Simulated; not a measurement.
# SiN2H5OF (SMILES N[Si](N)(O)F) at B3LYP/cc-pVDZ

What is the vertical singlet–triplet gap of SiN2H5OF at B3LYP/cc-pVDZ? 

The calculation is run with an electronic-structure code.

122 further runs of the same task are left out: 122 set aside as unsound or not needed. Runs told in other sessions of the task aren't counted.

## (1) The molecule

SiN2H5OF: 10 atoms, total charge 0, spin state singlet. As SMILES, `N[Si](N)(O)F`. The shape is that of a PBE0-D4/def2-TZVP optimisation. This is one conformer, not always the lowest.

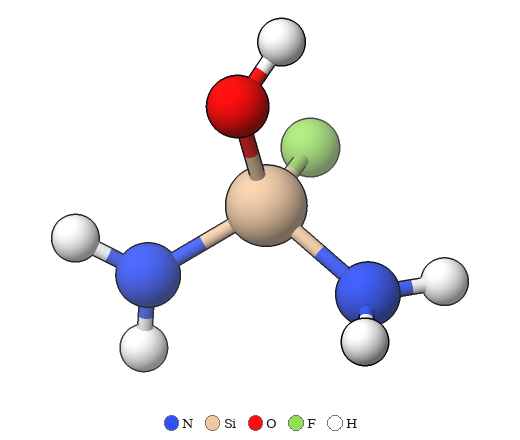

The structure, seen from a chosen angle (nitrogen blue, silicon light orange, oxygen red, fluorine green, hydrogen white).

## (2) A single-point energy at B3LYP/cc-pVDZ

input.yaml

```yaml
crystal:
  periodic: [false, false, false]
  atoms:
    - {symbol: N, position_ang: [-0.415800, 1.495400, -0.024800]}
    - {symbol: Si, position_ang: [0.063400, -0.096400, -0.298300]}
    - {symbol: "N", position_ang: [-0.488700, -1.065100, 0.977800]}
    - {symbol: O, position_ang: [1.671000, 0.022600, -0.585100]}
    - {symbol: F, position_ang: [-0.553900, -0.827100, -1.586600]}
    - {symbol: H, position_ang: [-1.328300, 1.723100, 0.327300]}
    - {symbol: H, position_ang: [0.046600, 2.272000, -0.464100]}
    - {symbol: H, position_ang: [-0.741200, -2.027100, 0.831100]}
    - {symbol: H, position_ang: [-0.238900, -0.873700, 1.932500]}
    - {symbol: H, position_ang: [2.068800, -0.674900, -1.106900]}
basis:
  gaussian:
    orbitals: cc-pVDZ
magnetization:
  spin_polarized: false
hamiltonian:
  xc: {name: B3LYP}
accuracy: high
output: {orbitals: {seedname: orbitals}}
```

Launch:

```
$ dft run input.yaml --threads 1 --pin off --max-ram 3480MiB --events-out events.jsonl --progress --plain --runs-dir runs
```

What it wrote:

```text
Warning: RAYON_NUM_THREADS=1 ignored (pool sized by the plan → 1); use --threads N
Functional definition: B3LYP
  name "B3LYP"
  parameter a0 = 0.2
  parameter ax = 0.72
  parameter ac = 0.81
  exchange = (1 - a0 - ax)*slater_x + ax*b88_x + a0*exact_x
  correlation = (1 - ac)*vwn_rpa_c + ac*lyp_c
2290 factors; integrals over basis functions are off by at most 3.9e-9 eV
mean field evaluation 1: about -15693.3350 eV, gradient 9.0e1 eV
mean field evaluation 2: about -15680.5791 eV, gradient 1.2e2 eV
mean field evaluation 4: about -15707.7833 eV, gradient 5.3e0 eV
mean field evaluation 8: about -15708.0226 eV, gradient 3.6e-1 eV
mean field evaluation 16: about -15708.0229 eV, gradient 5.9e-5 eV
mean field -15708.02285344 eV, -577.2591925837 hartree, gradient 4.6e-8 eV, S^2 0.000000; 0 other end points of the search recorded, 0 dependent functions left out
reference -15708.02289255 eV, -577.2591940210 hartree; 25, 25 occupied and 74, 74 virtual orbitals, 2290 factors
Total energy: -15708.02289255 eV, -577.2591940210 hartree
```

Wall time 11 s (1 thread of Arm Neoverse V2, shared host); peak memory 0.37 GiB.

## (3) The triplet, same level

input.yaml

```yaml
crystal:
  periodic: [false, false, false]
  atoms:
    - symbol: N
      position_ang: [-0.415800, 1.495400, -0.024800]
    - symbol: Si
      position_ang: [0.063400, -0.096400, -0.298300]
    - symbol: N
      position_ang: [-0.488700, -1.065100, 0.977800]
    - symbol: O
      position_ang: [1.671000, 0.022600, -0.585100]
    - symbol: F
      position_ang: [-0.553900, -0.827100, -1.586600]
    - symbol: H
      position_ang: [-1.328300, 1.723100, 0.327300]
    - symbol: H
      position_ang: [0.046600, 2.272000, -0.464100]
    - symbol: H
      position_ang: [-0.741200, -2.027100, 0.831100]
    - symbol: H
      position_ang: [-0.238900, -0.873700, 1.932500]
    - symbol: H
      position_ang: [2.068800, -0.674900, -1.106900]
basis:
  gaussian:
    orbitals: cc-pVDZ
magnetization:
  spin_polarized: true
  initial_magnetization: 2
hamiltonian:
  xc: {name: B3LYP}
accuracy: high
output: {orbitals: {seedname: orbitals}}
```

Launch:

```
$ dft run input.yaml --threads 1 --pin off --max-ram 3480MiB --events-out events.jsonl --progress --plain --runs-dir runs
```

What it wrote:

```text
Warning: RAYON_NUM_THREADS=1 ignored (pool sized by the plan → 1); use --threads N
[... 7 set-up lines as earlier in the session ...]
2290 factors; integrals over basis functions are off by at most 3.9e-9 eV
mean field evaluation 1: about -15688.9751 eV, gradient 5.7e1 eV
mean field evaluation 2: about -15665.7514 eV, gradient 8.8e1 eV
mean field evaluation 4: about -15698.2677 eV, gradient 2.1e1 eV
mean field evaluation 8: about -15700.9084 eV, gradient 2.3e0 eV
mean field evaluation 16: about -15701.2386 eV, gradient 9.2e-2 eV
mean field evaluation 32: about -15701.1993 eV, gradient 2.1e0 eV
mean field -15701.24352553 eV, -577.0100568779 hartree, gradient 3.6e-8 eV, S^2 2.003248; 3 other end points of the search recorded, 0 dependent functions left out
reference -15701.24357089 eV, -577.0100585449 hartree; 26, 24 occupied and 73, 75 virtual orbitals, 2290 factors
Total energy: -15701.24357089 eV, -577.0100585449 hartree
```

Wall time 56 s (1 thread of Arm Neoverse V2, shared host); peak memory 0.55 GiB.

## (4) What came out

Level: B3LYP/cc-pVDZ.

| quantity | value |
| --- | --- |
| singlet: total energy | -577.25919 Eh |
| singlet: HOMO energy | -6.98 eV |
| singlet: LUMO energy | 1.12 eV |
| singlet: HOMO–LUMO gap | 8.11 eV |
| triplet: total energy | -577.01006 Eh |
| triplet: HOMO energy (highest over α and β) | -1.12 eV |
| triplet: ⟨S²⟩ | 2.003 |
| vertical energy of the triplet above the singlet | 6.779 eV |

At this shape the triplet lies 6.78 eV (156 kcal/mol) above the singlet.
